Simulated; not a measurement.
```sh
dft run in.yaml --threads 2 --pin off --events-out ev --progress --plain --max-ram 4352MiB
```

```yaml
crystal:
  periodic: [false, false, false]
  atoms:
    - {symbol: C, position_ang: [-0.831432, 0.810260, -0.741394]}
    - {symbol: C, position_ang: [-0.431754, -0.389728, 0.076442]}
    - {symbol: Si, position_ang: [1.222377, -0.563982, 0.874340]}
    - {symbol: S, position_ang: [0.632433, -1.658994, -0.800651]}
    - {symbol: H, position_ang: [0.035884, 1.279928, -1.209611]}
    - {symbol: H, position_ang: [-1.320073, 1.553690, -0.104434]}
    - {symbol: H, position_ang: [-1.530660, 0.534626, -1.535453]}
    - {symbol: H, position_ang: [-1.262919, -0.882686, 0.576832]}
    - {symbol: H, position_ang: [1.361690, -1.260200, 2.172930]}
    - {symbol: H, position_ang: [2.207452, 0.525885, 0.693900]}
basis:
  gaussian: {orbitals: def2-TZVPP}
hamiltonian: {xc: {name: BHLYP}, dispersion: d4}
output: {orbitals: {seedname: orbitals}}
```

Work out the structure from the coordinates.

The molecule is C₂H₆SSi. As SMILES it reads `C[C@@H]1[SiH2]S1`. Independent rings (smallest set): 1 of 3 members. Among its groups: Si–H bond. The point group is C1. Coordination, clear cases only: 1 C tetrahedral.

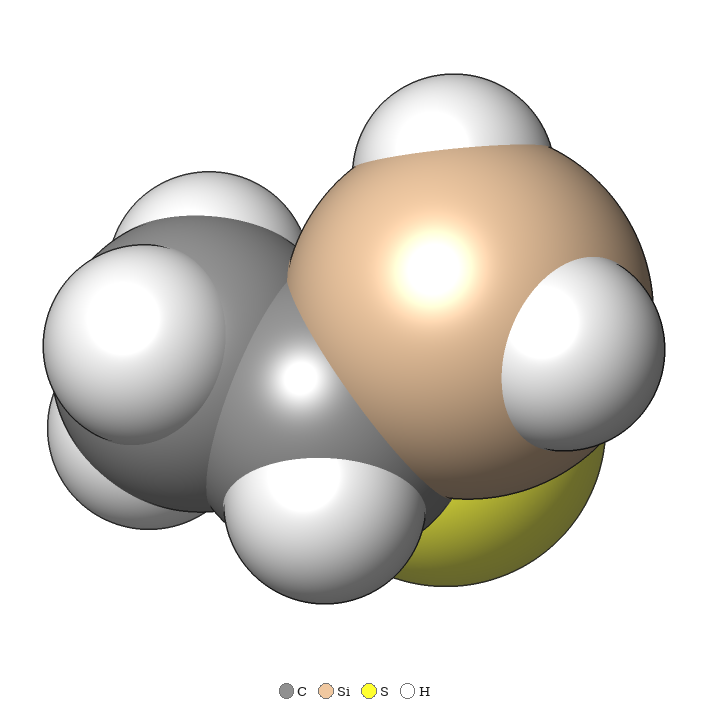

The BHLYP-D4/def2-TZVPP single point behind this (10 atoms in its input) took 4.5 s on 2 threads of Arm Neoverse V1. The host was shared, so the time is rough. The program was a development build.
